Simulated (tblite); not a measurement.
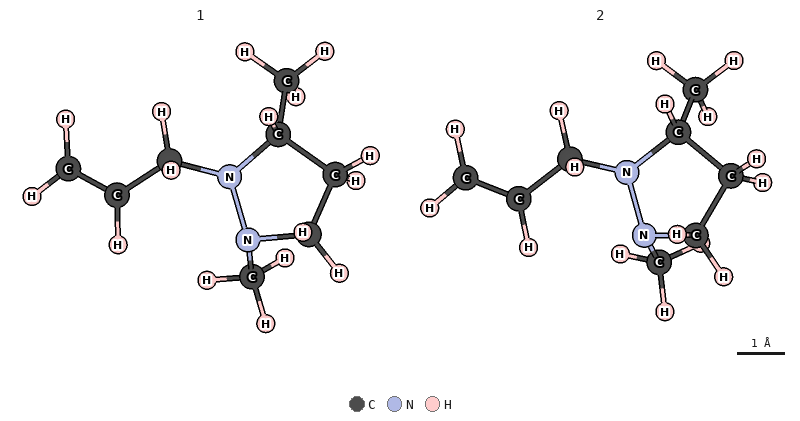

Two geometries of C₈H₁₆N₂, drawn at one scale. One is the start of a relaxation, the other its converged end. A ball-and-stick model, seen at a tilt.

Theory: GFN2-xTB geometry optimisation, gas phase in tblite. 

**Which geometry has the lower energy?**

Structure 2 is the relaxed one. The energy falls by 4.87 kcal/mol in 148 geometry steps. An H atom moves most after the best rigid fit: 0.80 Å. Largest moves by element: H 0.80 Å, C 0.46 Å, N 0.27 Å. Some distances before and after: N–N 1.480 → 1.429 Å, C–C 1.356 → 1.319 Å, C–C 1.505 → 1.532 Å, C–N 1.482 → 1.455 Å. Bond angles that change, for instance: C–N–C 110.3° → 113.4°, C–C–H 118.2° → 121.2°, N–C–H 110.8° → 107.8°. Among other motions, torsion angles change about C–N by about 20°. Cost: 1.1 s on 1 thread of Intel(R) Xeon(R) 6975P-C (shared host).
